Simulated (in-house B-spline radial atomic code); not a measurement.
**Np⁵¹⁺: excited configurations in jj coupling**

Wanted: excitation energies of Np⁵¹⁺ as differences of total energies (ΔSCF).

The numbers are computed with in-house B-spline radial atomic code version 1 (Dirac-Hartree-Fock, average of configuration, Fermi nucleus, basis-set limit), except any that are marked as measured or tabulated.

## Step 1: The system

```
element       : neptunium (Z = 93)
charge        : +51
electrons     : 42
configuration : 1s2 2s2 2p6 3s2 3p6 3d10 4s2 4p6 4d-4 4d+2
Hamiltonian   : Dirac-Coulomb
nucleus       : Fermi, rms radius 5.744 fm
```

In configurations, a minus sign after the shell means j = l − 1/2 and a plus sign j = l + 1/2; the count of electrons follows.

Settings of the run:

```ini
Z = 93
electrons = 42.0
configuration = 1s2 2s2 2p6 3s2 3p6 3d10 4s2 4p6 4d-4 4d+2
hamiltonian = dirac
method = hf
spin_polarised = False
nucleus = fermi
rms_radius = 5.743554869145866
mass_number = 237
atomic_mass = 237.04817164
speed_of_light = 137.035999084
```

This reference run was done before. Its total energy is -26988.316111 hartree, and its levels are (the highest eight at most):

```csv
orbital,occupation,energy (eV),<r> (bohr)
3p3/2,4,-6996.36,0.1521
3d3/2,4,-6431.78,0.1310
3d5/2,6,-6230.97,0.1364
4s1/2,2,-3765.56,0.2926
4p1/2,2,-3604.13,0.2882
4p3/2,4,-3280.04,0.3148
4d3/2,4,-3033.16,0.3026
4d5/2,2,-2969.17,0.3099
```

## Step 2: Run with 1s2 2s2 2p6 3s2 3p6 3d10 4s2 4p-1 4p+4 4d-4 4d+2 5p+1

Settings: those of step 1 with these lines changed.

```diff
@@ -2,3 +2,3 @@
 electrons = 42.0
-configuration = 1s2 2s2 2p6 3s2 3p6 3d10 4s2 4p6 4d-4 4d+2
+configuration = 1s2 2s2 2p6 3s2 3p6 3d10 4s2 4p-1 4p+4 4d-4 4d+2 5p+1
 hamiltonian = dirac
```

From the run's result record (rounded, not every field):

```text
{
  "status": "converged",
  "scf [iteration, energy, orbital gradient]": [
    [1, -26771.4498284, 13.1],
    [2, -26922.166152, 1.62],
    [3, -26925.3643094, 0.677],
    [4, -26925.9352787, 0.283],
    [5, -26926.0556873, 0.0445],
    [6, -26926.0587712, 0.000418],
    [7, -26926.0587714, 7.28e-06],
    [8, -26926.0587714, 7.45e-08]
  ],
  "energy [hartree]": {"total": -26926.0587714, "kinetic": 33493.3453436, "nuclear": -65513.0784387, "coulomb": 5456.48463046, "exact_exchange": -362.81030675},
  "breit [hartree]": {"gaunt": 42.43492, "retardation": -4.39832, "frequency_dependence": -1.07428},
  "qed [hartree]": {"self_energy": 35.48886, "uehling": -8.996927, "wichmann_kroll": 0.4847914},
  "total_with_corrections [hartree]": -26862.0825785,
  "orbitals [hartree, bohr; first row names the columns]": [
    ["name", "occ", "eps", "<r>"],
    ["1s1/2", 2.0, -4490.3527, 0.01344],
    ["2s1/2", 2.0, -927.67739, 0.055563],
    ["2p1/2", 2.0, -897.42575, 0.044995],
    ["2p3/2", 4.0, -748.65461, 0.055284],
    ["3s1/2", 2.0, -307.5921, 0.1432],
    ["3p1/2", 2.0, -294.00013, 0.13462],
    ["3p3/2", 4.0, -258.5211, 0.15192],
    ["3d3/2", 4.0, -237.7776, 0.13089],
    ["3d5/2", 6.0, -230.42358, 0.1363],
    ["4s1/2", 2.0, -139.09646, 0.29188],
    ["4p1/2", 1.0, -133.50681, 0.28716],
    ["4p3/2", 4.0, -121.38119, 0.31375],
    ["4d3/2", 4.0, -112.13746, 0.30149],
    ["4d5/2", 2.0, -110.00873, 0.30856],
    ["5p3/2", 1.0, -70.14181, 0.54333]
  ],
  "sum_r [bohr^k]": {"-1": 704.5991, "1": 7.446163, "2": 2.131353},
  "energy_minus_base [hartree]": 62.2573391,
  "energy_minus_base_with_corrections [hartree]": 62.0529654
}
```

Run time: 0.86 s. Hardware: 1 thread, shared host.

energy_minus_base is the energy less that of the reference run.

## Step 3: 1s2 2s2 2p6 3s2 3p6 3d-3 3d+6 4s2 4p6 4d-2 4d+4 5f+1

Settings: those of step 2 with these lines changed.

```diff
@@ -2,3 +2,3 @@
 electrons = 42.0
-configuration = 1s2 2s2 2p6 3s2 3p6 3d10 4s2 4p-1 4p+4 4d-4 4d+2 5p+1
+configuration = 1s2 2s2 2p6 3s2 3p6 3d-3 3d+6 4s2 4p6 4d-2 4d+4 5f+1
 hamiltonian = dirac
```

Results of the run:

```text
{
  "status": "converged",
  "scf [iteration, energy, orbital gradient]": [
    [1, -26650.5506676, 12.8],
    [2, -26804.3455352, 1.62],
    [3, -26807.2333077, 0.683],
    [4, -26807.7587616, 0.289],
    [5, -26807.8729051, 0.0431],
    [6, -26807.8754675, 0.000352],
    [7, -26807.8754677, 8.41e-06],
    [8, -26807.8754677, 9.94e-08]
  ],
  "energy [hartree]": {"total": -26807.8754677, "kinetic": 33391.9920421, "nuclear": -65209.3355576, "coulomb": 5364.97778669, "exact_exchange": -355.509738885},
  "breit [hartree]": {"gaunt": 42.16647, "retardation": -4.377328, "frequency_dependence": -1.068504},
  "qed [hartree]": {"self_energy": 35.54036, "uehling": -9.009047, "wichmann_kroll": 0.4855195},
  "total_with_corrections [hartree]": -26744.1010006,
  "orbitals [hartree, bohr; first row names the columns]": [
    ["name", "occ", "eps", "<r>"],
    ["1s1/2", 2.0, -4493.9198, 0.01344],
    ["2s1/2", 2.0, -931.31209, 0.055541],
    ["2p1/2", 2.0, -900.93018, 0.044952],
    ["2p3/2", 4.0, -752.422, 0.055257],
    ["3s1/2", 2.0, -309.66912, 0.14281],
    ["3p1/2", 2.0, -295.95572, 0.13405],
    ["3p3/2", 4.0, -260.53714, 0.15142],
    ["3d3/2", 3.0, -240.0237, 0.13022],
    ["3d5/2", 6.0, -232.95559, 0.13557],
    ["4s1/2", 2.0, -140.0228, 0.29067],
    ["4p1/2", 2.0, -133.6406, 0.28612],
    ["4p3/2", 4.0, -122.25244, 0.31221],
    ["4d3/2", 2.0, -112.93896, 0.29988],
    ["4d5/2", 4.0, -110.73201, 0.30675],
    ["5f7/2", 1.0, -60.049881, 0.53384]
  ],
  "sum_r [bohr^k]": {"-1": 701.3332, "1": 7.575406, "2": 2.189908},
  "energy_minus_base [hartree]": 180.440643,
  "energy_minus_base_with_corrections [hartree]": 180.034543
}
```

Wall time 0.97 s (1 thread, shared host).

## Step 4: Run with 1s2 2s2 2p6 3s2 3p6 3d10 4s2 4p6 4d+5 6f+1

Settings: those of step 3 with these lines changed.

```diff
@@ -2,3 +2,3 @@
 electrons = 42.0
-configuration = 1s2 2s2 2p6 3s2 3p6 3d-3 3d+6 4s2 4p6 4d-2 4d+4 5f+1
+configuration = 1s2 2s2 2p6 3s2 3p6 3d10 4s2 4p6 4d+5 6f+1
 hamiltonian = dirac
```

Results of the run:

```text
{
  "status": "converged",
  "scf [iteration, energy, orbital gradient]": [
    [1, -26753.8911716, 13.0],
    [2, -26907.6029389, 1.72],
    [3, -26910.3084035, 0.729],
    [4, -26910.805738, 0.31],
    [5, -26910.9152781, 0.0451],
    [6, -26910.9176028, 0.000358],
    [7, -26910.9176029, 9.08e-06],
    [8, -26910.9176029, 1.27e-07]
  ],
  "energy [hartree]": {"total": -26910.9176029, "kinetic": 33494.2563337, "nuclear": -65468.7815969, "coulomb": 5429.53368469, "exact_exchange": -365.926024434},
  "breit [hartree]": {"gaunt": 42.41943, "retardation": -4.40039, "frequency_dependence": -1.068212},
  "qed [hartree]": {"self_energy": 35.52479, "uehling": -9.005438, "wichmann_kroll": 0.4853255},
  "total_with_corrections [hartree]": -26846.9251105,
  "orbitals [hartree, bohr; first row names the columns]": [
    ["name", "occ", "eps", "<r>"],
    ["1s1/2", 2.0, -4491.0551, 0.01344],
    ["2s1/2", 2.0, -928.57918, 0.055561],
    ["2p1/2", 2.0, -898.17682, 0.044974],
    ["2p3/2", 4.0, -749.69082, 0.055285],
    ["3s1/2", 2.0, -308.31262, 0.14317],
    ["3p1/2", 2.0, -294.77174, 0.13439],
    ["3p3/2", 4.0, -259.25175, 0.15195],
    ["3d3/2", 4.0, -238.18126, 0.13111],
    ["3d5/2", 6.0, -231.346, 0.13619],
    ["4s1/2", 2.0, -139.84626, 0.29168],
    ["4p1/2", 2.0, -133.04481, 0.2873],
    ["4p3/2", 4.0, -122.28383, 0.3133],
    ["4d5/2", 5.0, -110.6513, 0.30818],
    ["6f7/2", 1.0, -40.773726, 0.84125]
  ],
  "sum_r [bohr^k]": {"-1": 704.1229, "1": 7.74683, "2": 2.604769},
  "energy_minus_base [hartree]": 77.3985076,
  "energy_minus_base_with_corrections [hartree]": 77.2104334
}
```

Wall time 0.91 s (1 thread, shared host).

## Step 5: Run with 1s2 2s2 2p6 3s2 3p6 3d10 4s2 4p-1 4p+4 4d-1 4d+5 5g+1

Settings: those of step 4 with these lines changed.

```diff
@@ -2,3 +2,3 @@
 electrons = 42.0
-configuration = 1s2 2s2 2p6 3s2 3p6 3d10 4s2 4p6 4d+5 6f+1
+configuration = 1s2 2s2 2p6 3s2 3p6 3d10 4s2 4p-1 4p+4 4d-1 4d+5 5g+1
 hamiltonian = dirac
```

Results of the run:

```text
{
  "status": "converged",
  "scf [iteration, energy, orbital gradient]": [
    [1, -26749.4094488, 13.1],
    [2, -26901.9214792, 1.72],
    [3, -26905.0061684, 0.721],
    [4, -26905.5600381, 0.303],
    [5, -26905.6779012, 0.0472],
    [6, -26905.6808057, 0.000414],
    [7, -26905.6808059, 7.72e-06],
    [8, -26905.6808059, 1.19e-07]
  ],
  "energy [hartree]": {"total": -26905.6808059, "kinetic": 33455.8875195, "nuclear": -65447.3185049, "coulomb": 5448.1278918, "exact_exchange": -362.377712396},
  "breit [hartree]": {"gaunt": 42.25287, "retardation": -4.384391, "frequency_dependence": -1.072963},
  "qed [hartree]": {"self_energy": 35.49624, "uehling": -8.997618, "wichmann_kroll": 0.4848189},
  "total_with_corrections [hartree]": -26841.86471,
  "orbitals [hartree, bohr; first row names the columns]": [
    ["name", "occ", "eps", "<r>"],
    ["1s1/2", 2.0, -4491.0358, 0.013439],
    ["2s1/2", 2.0, -928.1296, 0.055555],
    ["2p1/2", 2.0, -897.73183, 0.044979],
    ["2p3/2", 4.0, -749.23153, 0.055279],
    ["3s1/2", 2.0, -307.74613, 0.14314],
    ["3p1/2", 2.0, -294.113, 0.13453],
    ["3p3/2", 4.0, -258.68764, 0.15191],
    ["3d3/2", 4.0, -237.68348, 0.13105],
    ["3d5/2", 6.0, -230.77457, 0.13616],
    ["4s1/2", 2.0, -139.03018, 0.29182],
    ["4p1/2", 1.0, -132.74473, 0.28713],
    ["4p3/2", 4.0, -121.62954, 0.31347],
    ["4d3/2", 1.0, -111.99175, 0.30116],
    ["4d5/2", 5.0, -110.02775, 0.30837],
    ["5g9/2", 1.0, -55.906084, 0.49562]
  ],
  "sum_r [bohr^k]": {"-1": 703.892, "1": 7.416479, "2": 2.083093},
  "energy_minus_base [hartree]": 82.6353046,
  "energy_minus_base_with_corrections [hartree]": 82.2708339
}
```

Wall time 1 s (1 thread, shared host).

## Step 6: Run with 1s2 2s2 2p6 3s2 3p6 3d-4 3d+5 4s2 4p6 4d-1 4d+5 7f+1

Settings: those of step 5 with these lines changed.

```diff
@@ -2,3 +2,3 @@
 electrons = 42.0
-configuration = 1s2 2s2 2p6 3s2 3p6 3d10 4s2 4p-1 4p+4 4d-1 4d+5 5g+1
+configuration = 1s2 2s2 2p6 3s2 3p6 3d-4 3d+5 4s2 4p6 4d-1 4d+5 7f+1
 hamiltonian = dirac
```

Results of the run:

```text
{
  "status": "converged",
  "scf [iteration, energy, orbital gradient]": [
    [1, -26625.6500276, 1960.0],
    [2, -26130.945697, 17.6],
    [3, -26134.864935, 17.5],
    [4, -26142.6210229, 17.4],
    [5, -26694.4015019, 11.8],
    [6, -26780.5494113, 7.77],
    [7, -26775.7937495, 2.82],
    [8, -26782.3112438, 1.44],
    [9, -26782.2933773, 0.347],
    [10, -26782.3939443, 0.218],
    [11, -26782.4540205, 0.0845],
    [12, -26782.4545755, 0.006],
    [13, -26782.4545998, 0.0018],
    [14, -26782.4546005, 0.000264],
    [15, -26782.4546005, 8.41e-05],
    [16, -26782.4546005, 1.73e-06],
    [17, -26782.4546005, 6.44e-08]
  ],
  "energy [hartree]": {"total": -26782.4546005, "kinetic": 33376.9108853, "nuclear": -65127.7798877, "coulomb": 5325.00909927, "exact_exchange": -356.594697362},
  "breit [hartree]": {"gaunt": 42.23113, "retardation": -4.374947, "frequency_dependence": -1.064742},
  "qed [hartree]": {"self_energy": 35.52958, "uehling": -9.009088, "wichmann_kroll": 0.4855225},
  "total_with_corrections [hartree]": -26718.6201683,
  "orbitals [hartree, bohr; first row names the columns]": [
    ["name", "occ", "eps", "<r>"],
    ["1s1/2", 2.0, -4494.7995, 0.01344],
    ["2s1/2", 2.0, -932.26836, 0.055545],
    ["2p1/2", 2.0, -902.03154, 0.044969],
    ["2p3/2", 4.0, -753.26071, 0.055252],
    ["3s1/2", 2.0, -310.7463, 0.14281],
    ["3p1/2", 2.0, -297.46644, 0.13399],
    ["3p3/2", 4.0, -261.4315, 0.15146],
    ["3d3/2", 4.0, -241.08516, 0.13049],
    ["3d5/2", 5.0, -220.8496, 0.12665],
    ["4s1/2", 2.0, -140.98837, 0.29043],
    ["4p1/2", 2.0, -134.4086, 0.28585],
    ["4p3/2", 4.0, -123.28389, 0.31179],
    ["4d3/2", 1.0, -113.95565, 0.29896],
    ["4d5/2", 5.0, -124.9028, 0.31516],
    ["7f7/2", 1.0, -29.659169, 1.2]
  ],
  "sum_r [bohr^k]": {"-1": 700.4562, "1": 8.23804, "2": 3.492711},
  "energy_minus_base [hartree]": 205.86151,
  "energy_minus_base_with_corrections [hartree]": 205.515376
}
```

Run time: 1.8 s. Hardware: 1 thread, shared host.

## Step 7: Run with 1s2 2s2 2p6 3s2 3p6 3d10 4s2 4p6 4d-2 4d+4

Settings: those of step 6 with these lines changed.

```diff
@@ -2,3 +2,3 @@
 electrons = 42.0
-configuration = 1s2 2s2 2p6 3s2 3p6 3d-4 3d+5 4s2 4p6 4d-1 4d+5 7f+1
+configuration = 1s2 2s2 2p6 3s2 3p6 3d10 4s2 4p6 4d-2 4d+4
 hamiltonian = dirac
```

Results of the run:

```text
{
  "status": "converged",
  "scf [iteration, energy, orbital gradient]": [
    [1, -26830.6143343, 12.5],
    [2, -26980.0017604, 1.68],
    [3, -26983.0911712, 0.702],
    [4, -26983.6451477, 0.294],
    [5, -26983.7626722, 0.0465],
    [6, -26983.7656156, 0.000384],
    [7, -26983.7656158, 8.33e-06],
    [8, -26983.7656158, 8.2e-08]
  ],
  "energy [hartree]": {"total": -26983.7656158, "kinetic": 33575.6605511, "nuclear": -65701.4403148, "coulomb": 5508.82598515, "exact_exchange": -366.811837191},
  "breit [hartree]": {"gaunt": 42.56215, "retardation": -4.415267, "frequency_dependence": -1.065018},
  "qed [hartree]": {"self_energy": 35.51103, "uehling": -9.003739, "wichmann_kroll": 0.485235},
  "total_with_corrections [hartree]": -26919.6542254,
  "orbitals [hartree, bohr; first row names the columns]": [
    ["name", "occ", "eps", "<r>"],
    ["1s1/2", 2.0, -4488.5204, 0.01344],
    ["2s1/2", 2.0, -926.171, 0.055569],
    ["2p1/2", 2.0, -895.84165, 0.044987],
    ["2p3/2", 4.0, -747.216, 0.055295],
    ["3s1/2", 2.0, -306.30946, 0.14327],
    ["3p1/2", 2.0, -292.77938, 0.13451],
    ["3p3/2", 4.0, -257.25833, 0.15208],
    ["3d3/2", 4.0, -236.30451, 0.13122],
    ["3d5/2", 6.0, -229.2278, 0.13637],
    ["4s1/2", 2.0, -138.44656, 0.29254],
    ["4p1/2", 2.0, -132.04359, 0.2882],
    ["4p3/2", 4.0, -120.81514, 0.31455],
    ["4d3/2", 2.0, -111.46859, 0.3023],
    ["4d5/2", 4.0, -109.21185, 0.30971]
  ],
  "sum_r [bohr^k]": {"-1": 706.6245, "1": 7.219292, "2": 1.913487},
  "energy_minus_base [hartree]": 4.55049474,
  "energy_minus_base_with_corrections [hartree]": 4.48131855
}
```

Run time: 0.74 s. Hardware: 1 thread, shared host.

## Step 8: Run with 1s2 2s2 2p6 3s2 3p6 3d10 4s2 4p6 4d-3 4d+3

Settings: those of step 7 with these lines changed.

```diff
@@ -2,3 +2,3 @@
 electrons = 42.0
-configuration = 1s2 2s2 2p6 3s2 3p6 3d10 4s2 4p6 4d-2 4d+4
+configuration = 1s2 2s2 2p6 3s2 3p6 3d10 4s2 4p6 4d-3 4d+3
 hamiltonian = dirac
```

Results of the run:

```text
{
  "status": "converged",
  "scf [iteration, energy, orbital gradient]": [
    [1, -26833.0559633, 12.8],
    [2, -26982.2750744, 1.71],
    [3, -26985.3459216, 0.717],
    [4, -26985.8970515, 0.301],
    [5, -26986.014157, 0.0478],
    [6, -26986.0170682, 0.00039],
    [7, -26986.0170684, 8.48e-06],
    [8, -26986.0170684, 9.31e-08]
  ],
  "energy [hartree]": {"total": -26986.0170684, "kinetic": 33582.5597828, "nuclear": -65713.1592804, "coulomb": 5511.67639065, "exact_exchange": -367.093961463},
  "breit [hartree]": {"gaunt": 42.59811, "retardation": -4.415367, "frequency_dependence": -1.063239},
  "qed [hartree]": {"self_energy": 35.50548, "uehling": -9.003614, "wichmann_kroll": 0.4852287},
  "total_with_corrections [hartree]": -26921.8734622,
  "orbitals [hartree, bohr; first row names the columns]": [
    ["name", "occ", "eps", "<r>"],
    ["1s1/2", 2.0, -4488.3927, 0.01344],
    ["2s1/2", 2.0, -926.07129, 0.055571],
    ["2p1/2", 2.0, -895.80396, 0.044991],
    ["2p3/2", 4.0, -747.07168, 0.055296],
    ["3s1/2", 2.0, -306.24749, 0.14328],
    ["3p1/2", 2.0, -292.73883, 0.13453],
    ["3p3/2", 4.0, -257.18517, 0.15207],
    ["3d3/2", 4.0, -236.33397, 0.1312],
    ["3d5/2", 6.0, -229.10616, 0.1364],
    ["4s1/2", 2.0, -138.4143, 0.29258],
    ["4p1/2", 2.0, -132.24663, 0.2882],
    ["4p3/2", 4.0, -120.67731, 0.31467],
    ["4d3/2", 3.0, -111.46804, 0.30235],
    ["4d5/2", 3.0, -109.16355, 0.30979]
  ],
  "sum_r [bohr^k]": {"-1": 706.7506, "1": 7.212918, "2": 1.909146},
  "energy_minus_base [hartree]": 2.29904215,
  "energy_minus_base_with_corrections [hartree]": 2.26208167
}
```

Run time: 0.74 s. Hardware: 1 thread, shared host.

## Step 9: The excitation energies

| net move | configuration | energy above the reference (eV) | with Breit, QED, recoil (eV) | largest <r> (bohr) |
| --- | --- | --- | --- | --- |
| 4d3/2 → 4d5/2 | 1s2 2s2 2p6 3s2 3p6 3d10 4s2 4p6 4d-3 4d+3 | 62.560 | 61.554 | 0.315 |
| 2×4d3/2 → 2×4d5/2 | 1s2 2s2 2p6 3s2 3p6 3d10 4s2 4p6 4d-2 4d+4 | 123.83 | 121.94 | 0.315 |
| 4p1/2 → 5p3/2 | 1s2 2s2 2p6 3s2 3p6 3d10 4s2 4p-1 4p+4 4d-4 4d+2 5p+1 | 1694.11 | 1688.55 | 0.543 |
| 4×4d3/2 → 3×4d5/2, 6f7/2 | 1s2 2s2 2p6 3s2 3p6 3d10 4s2 4p6 4d+5 6f+1 | 2106.12 | 2101.00 | 0.841 |
| 3×4d3/2, 4p1/2 → 3×4d5/2, 5g9/2 | 1s2 2s2 2p6 3s2 3p6 3d10 4s2 4p-1 4p+4 4d-1 4d+5 5g+1 | 2248.62 | 2238.70 | 0.496 |
| 3d3/2, 2×4d3/2 → 2×4d5/2, 5f7/2 | 1s2 2s2 2p6 3s2 3p6 3d-3 3d+6 4s2 4p6 4d-2 4d+4 5f+1 | 4910.04 | 4898.99 | 0.534 |
| 3d5/2, 3×4d3/2 → 3×4d5/2, 7f7/2 | 1s2 2s2 2p6 3s2 3p6 3d-4 3d+5 4s2 4p6 4d-1 4d+5 7f+1 | 5601.78 | 5592.36 | 1.20 |

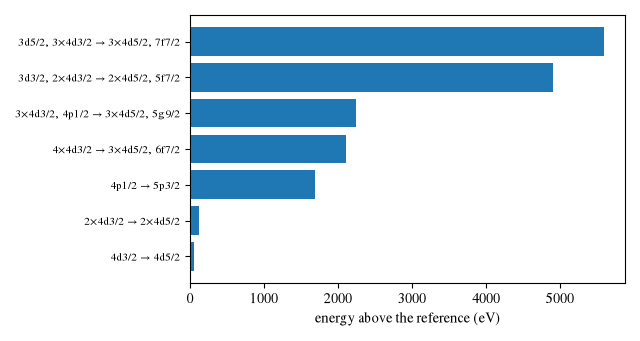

The configurations in order of energy, labelled by the net move of electrons.

What this shows: The energies run from 62.560 eV (4d3/2 → 4d5/2) to 5601.78 eV (3d5/2, 3×4d3/2 → 3×4d5/2, 7f7/2). 2 of them lie more than 2 % above the ionisation threshold that Koopmans' theorem gives (2969.17 eV), where such states can decay by emitting an electron. Two partly filled shells share a symmetry and can mix in the average, which may lower the energy, for: 3d3/2, 2×4d3/2 → 2×4d5/2, 5f7/2; 3d5/2, 3×4d3/2 → 3×4d5/2, 7f7/2. These are averages over configurations, without correlation, not spectroscopic levels.
